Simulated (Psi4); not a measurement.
CH4NSi: property calculation (part 1 of 2)

CH4NSi, multiplicity 2, SMILES N=C[SiH2], computed with HF/6-311G(2df,2pd), UHF, dispersion D4, ddCOSMO solvent acetone (Psi4 1.11).

The geometry comes from this level: GFN2-xTB.

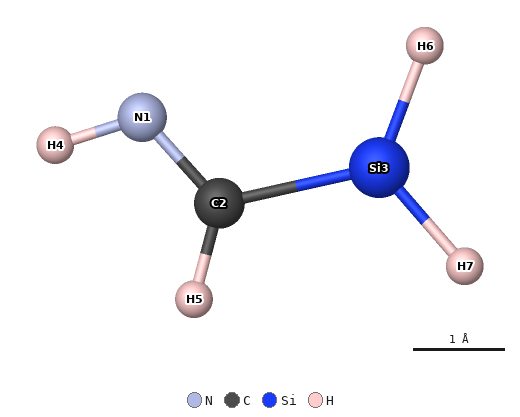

**Figure 1.** The structure as given in the input (ball-and-stick view, seen on its broad side; atoms are numbered from 1 in the order of the input). Bond lengths as drawn: C–H 1.10 Å, C–N 1.29 Å, C–Si 1.83 Å, H–N 1.02 Å and H–Si 1.45 Å.

### Results in brief

| quantity | value |
| --- | --- |
| outcome | converged |
| total energy | −383.562122 hartree |
| dispersion energy | −0.016382 hartree |
| solvation energy | −0.005286 hartree |
| basis functions | 154 |
| ⟨S²⟩ | 0.943 |
| dipole moment | 2.12 D |
| hardware | 1 thread of INTEL XEON PLATINUM @ 2.30GHz (Emerald Rapids), 24 GiB of memory available, shared host |
| wall time | 77 s |
| peak memory | 1.2 GiB |

### Remarks

Settings chosen away from the usual ones: soscf set to true. The record of the run, not the program, notes: spin contaminated. ⟨S²⟩ is 0.94 against 0.75 for a pure state: the solution is spin-contaminated.

### Input file (calc.in)
```
memory 1600 mb

molecule system {
  0 2
  N     -2.92692121    -0.24972731    -0.30127904
  C     -0.59344959    -0.22136252    -0.97908600
  Si     1.86370460     0.38070423     1.37505921
  H     -4.17020982    -0.59566057    -1.72894823
  H      0.02039014    -0.54713240    -2.94139651
  H      1.32082407     0.83102596     4.01345704
  H      4.48568070     0.40213372     0.56219352
  units au
  symmetry c1
}

set globals {
  basis         6-311G(2df,2pd)
  reference     uhf
  scf_type      pk
  soscf         true
  ddx           true
  ddx_model     cosmo
  ddx_solvent   acetone
  ddx_radii_set uff
}

result, w = energy("hf-d4", return_wfn=True)
oeprop(w, "NO_OCCUPATIONS", "LOWDIN_CHARGES", "DIPOLE", "MBIS_CHARGES", "MAYER_INDICES")
print_variables()
```

Run as:
```bash
psi4 -n 1 calc.in calc.out
```

### Output
```
Psi4 1.11 release

  PCM or DDX continuum solvation does not make use of molecular symmetry: further calculations in C1 point group.

   => Loading Basis Set <=

    Name: 6-311G(2DF,2PD)
    Role: ORBITAL
    Keyword: BASIS

   => HF-D4(BJ,EEQ)ATM: Empirical Dispersion <=

        a1 =       0.449592
        a2 =       3.357436
       alp =      16.000000
        s6 =       1.000000
        s8 =       1.616798
        s9 =       1.000000
        ga =       3.000000
        gc =       2.000000
        wf =       6.000000

         ---------------------------------------------------------
                                   SCF
                              UHF Reference
                        1 Threads,   1525 MiB Core
         ---------------------------------------------------------

  ==> Geometry <==

    Molecular point group: c1
    Full point group: C1

    Geometry (in Bohr), charge = 0, multiplicity = 2:

       Center              X                  Y                   Z               Mass
    ------------   -----------------  -----------------  -----------------  -----------------
         N           -3.025231124211    -0.328827551002    -0.687525002129    14.003074004430
         C           -0.691759504211    -0.300462761002    -1.365331962129    12.000000000000
         SI           1.765394685789     0.301603988998     0.988813247871    27.976926534650
         H           -4.268519734211    -0.674760811002    -2.115194192129     1.007825032230
         H           -0.077919774211    -0.626232641002    -3.327642472129     1.007825032230
         H            1.222514155789     0.751925718998     3.627211077871     1.007825032230
         H            4.387370785789     0.323033478998     0.175947557871     1.007825032230

  Running in c1 symmetry.

  Rotational constants: A =      1.59716  B =      0.19132  C =      0.17086 [cm^-1]
  Rotational constants: A =  47881.62081  B =   5735.71495  C =   5122.13775 [MHz]
  Nuclear repulsion =   91.149019506951177

  Charge       = 0
  Multiplicity = 2
  Electrons    = 31
  Nalpha       = 16
  Nbeta        = 15

  ==> Algorithm <==

  SCF Algorithm Type is PK.
  DIIS enabled.
  MOM disabled.
  Fractional occupation disabled.
  Guess Type is SAD.
  Energy threshold   = 1.00e-06
  Density threshold  = 1.00e-06
  Integral threshold = 1.00e-12

  ==> Primary Basis <==

  Basis Set: 6-311G(2DF,2PD)
    Blend: 6-311G(2DF,2PD)
    Number of shells: 58
    Number of basis functions: 154
    Number of Cartesian functions: 173
    Spherical Harmonics?: true
    Max angular momentum: 3

  +----------------------------------------------------------------+
  |                                                                |
  |                        888      888 Y8b    d8Y                 |
  |                        888      888  Y8b  d8Y                  |
  |                        888      888   Y8888Y                   |
  |                    .d88888  .d88888    Y88Y                    |
  |                   d88  888 d88  888    d88b                    |
  |                   888  888 888  888   d8888b                   |
  |                   Y88b 888 Y88b 888  d8Y  Y8b                  |
  |                     Y88888   Y88888 d8Y    Y8b                 |
  |                                                                |
  |                              |
  |                         Version: 0.7.0                         |
  |                                                                |
  +----------------------------------------------------------------+
    enable_fmm              = True
    eta                     = 0.1
    fmm_local_lmax          = 6
    fmm_multipole_lmax      = 9
    incore                  = False
    jacobi_n_diis           = 20
    lmax                    = 9
    logfile                 =
    maxiter                 = 100
    n_lebedev               = 302
    n_proc                  = 1
    shift                   = -1.0
    solvent_kappa           = 0.0
    solvent_epsilon         = 20.493
    solvent_epsilon_optical = 1.841
    tol                     = 1e-08

    DDX numerical integration setup:

    dft_block_scheme     = ATOMIC
    dft_nuclear_scheme   = BECKE
    dft_pruning_scheme   = ROBUST
    dft_radial_points    = 35
    dft_radial_scheme    = BECKE
    dft_spherical_points = 110

    Cavity sphere setup (in Angstrom):

    Charge       X            Y            Z          Radius
    ------   ----------   ----------   ----------   ----------
      7.00    -1.600883    -0.174008    -0.363823     2.013000
      6.00    -0.366063    -0.158998    -0.722503     2.118050
     14.00     0.934207     0.159602     0.523257     2.362250
      1.00    -2.258803    -0.357068    -1.119313     1.587300
      1.00    -0.041233    -0.331388    -1.760913     1.587300
      1.00     0.646927     0.397902     1.919437     1.587300
      1.00     2.321697     0.170942     0.093107     1.587300

    Cavity sphere setup (in Bohr):

    Charge       X            Y            Z          Radius
    ------   ----------   ----------   ----------   ----------
      7.00    -3.025231    -0.328828    -0.687525     3.804019
      6.00    -0.691760    -0.300463    -1.365332     4.002534
     14.00     1.765395     0.301604     0.988813     4.464006
      1.00    -4.268520    -0.674761    -2.115194     2.999562
      1.00    -0.077920    -0.626233    -3.327642     2.999562
      1.00     1.222514     0.751926     3.627211     2.999562
      1.00     4.387371     0.323033     0.175948     2.999562

  ==> Integral Setup <==

  Using integral reordering PK algorithm.
  Sizing the integral batches needed.
  Building batch lookup table.
   Calculation information:
      Number of atoms:                   7
      Number of AO shells:              58
      Number of primitives:             95
      Number of atomic orbitals:       173
      Number of basis functions:       154

      Integral cutoff                 1.00e-12
      Number of threads:                 1

	Batch   1 pq = [       0,   11935] index = [             0,71228080] size =     71228080
  Task number: 3
  Buffer size: 33750000
  Buffer per thread: 2
  We computed 1385896 shell quartets total.
  Whereas there are 1464616 unique shell quartets.

  ==> DiskJK: Disk-Based J/K Matrices <==

    J tasked:                  Yes
    K tasked:                  Yes
    wK tasked:                  No
    Memory [MiB]:             1144
    Schwarz Cutoff:          1E-12

  Minimum eigenvalue in the overlap matrix is 8.7251589626E-04.
  Reciprocal condition number of the overlap matrix is 1.5536893866E-04.
    Using symmetric orthogonalization.

  ==> Pre-Iterations <==

  SCF Guess: Superposition of Atomic Densities via on-the-fly atomic UHF (no occupation information).

   -------------------------
    Irrep   Nso     Nmo
   -------------------------
     A        154     154
   -------------------------
    Total     154     154
   -------------------------

  ==> Iterations <==

                        Total Energy        Delta E     RMS |[F,P]|

   @UHF iter SAD:  -382.70659641650707   -3.82707e+02   0.00000e+00
   @UHF iter   1:  -383.43158566582491   -7.24989e-01   2.87507e-03 DIIS/ADIIS
   @UHF iter   2:  -383.51381269177892   -8.22270e-02   1.77547e-03 DIIS/ADIIS
   @UHF iter   3:  -383.54865565969214   -3.48430e-02   3.58109e-04 SOSCF, nmicro=5
   @UHF iter   4:  -383.56054196951044   -1.18863e-02   1.74065e-04 SOSCF, nmicro=5
   @UHF iter   5:  -383.56204524496690   -1.50328e-03   4.96016e-05 SOSCF, nmicro=5
   @UHF iter   6:  -383.56211764779374   -7.24028e-05   9.51617e-06 SOSCF, nmicro=5
   @UHF iter   7:  -383.56212188542861   -4.23763e-06   2.75062e-06 SOSCF, nmicro=5
   @UHF iter   8:  -383.56212216091035   -2.75482e-07   6.50691e-07 SOSCF, nmicro=conv
  Energy and wave function converged.

  ==> Post-Iterations <==

   @Spin Contamination Metric:   1.929232888E-01
   @S^2 Expected:                7.500000000E-01
   @S^2 Observed:                9.429232888E-01
   @S   Expected:                5.000000000E-01
   @S   Observed:                5.000000000E-01

    Orbital Energies [Eh]
    ---------------------

    Alpha Occupied:

       1A    -68.776220     2A    -15.567668     3A    -11.262624
       4A     -6.126522     5A     -4.242050     6A     -4.230957
       7A     -4.230828     8A     -1.219449     9A     -0.843801
      10A     -0.699457    11A     -0.681618    12A     -0.535681
      13A     -0.509180    14A     -0.500236    15A     -0.416527
      16A     -0.285007

    Alpha Virtual:

      17A      0.134773    18A      0.139713    19A      0.150255
      20A      0.166361    21A      0.182772    22A      0.237287
      23A      0.253588    24A      0.262032    25A      0.275650
      26A      0.391201    27A      0.397602    28A      0.438167
      29A      0.454140    30A      0.486010    31A      0.503803
      32A      0.568480    33A      0.622861    34A      0.629264
      35A      0.658855    36A      0.680271    37A      0.693826
      38A      0.754476    39A      0.791814    40A      0.801282
      41A      0.808162    42A      0.816907    43A      0.841610
      44A      0.879032    45A      0.917255    46A      0.950013
      47A      0.989135    48A      1.023480    49A      1.088666
      50A      1.102534    51A      1.103806    52A      1.187650
      53A      1.212887    54A      1.235404    55A      1.279140
      56A      1.296959    57A      1.318471    58A      1.404317
      59A      1.414959    60A      1.431243    61A      1.458204
      62A      1.485490    63A      1.490226    64A      1.531860
      65A      1.551462    66A      1.594138    67A      1.621123
      68A      1.685392    69A      1.727940    70A      1.737377
      71A      1.762484    72A      1.806544    73A      1.902258
      74A      1.931131    75A      1.997780    76A      2.002978
      77A      2.045323    78A      2.091631    79A      2.128811
      80A      2.223154    81A      2.323605    82A      2.794966
      83A      2.911536    84A      2.915934    85A      3.042219
      86A      3.126926    87A      3.134483    88A      3.176686
      89A      3.251938    90A      3.295027    91A      3.315054
      92A      3.345414    93A      3.363949    94A      3.396956
      95A      3.452137    96A      3.456324    97A      3.466867
      98A      3.519533    99A      3.562796   100A      3.586924
     101A      3.661506   102A      3.665817   103A      3.697078
     104A      3.700595   105A      3.743376   106A      3.748758
     107A      3.796938   108A      3.828206   109A      3.831142
     110A      3.908360   111A      3.978829   112A      4.029475
     113A      4.040563   114A      4.092203   115A      4.139113
     116A      4.224287   117A      4.245105   118A      4.259931
     119A      4.274485   120A      4.294758   121A      4.300766
     122A      4.301311   123A      4.366563   124A      4.384943
     125A      4.448724   126A      4.499058   127A      4.554804
     128A      4.664573   129A      4.703140   130A      4.847072
     131A      4.888854   132A      4.949641   133A      5.062965
     134A      5.086614   135A      5.230285   136A      5.356005
     137A      5.506260   138A      5.612756   139A      5.640050
     140A      5.787648   141A      5.906373   142A      5.919149
     143A      6.118219   144A      6.155307   145A      6.388718
     146A      6.535476   147A      7.051951   148A      7.410068
     149A     12.131915   150A     12.627688   151A     12.754339
     152A     25.802317   153A     37.597142   154A    144.921090

    Beta Occupied:

       1A    -68.769940     2A    -15.548395     3A    -11.275921
       4A     -6.118824     5A     -4.226555     6A     -4.225849
       7A     -4.218339     8A     -1.183428     9A     -0.841389
      10A     -0.682270    11A     -0.665823    12A     -0.535748
      13A     -0.504534    14A     -0.440103    15A     -0.404210

    Beta Virtual:
```
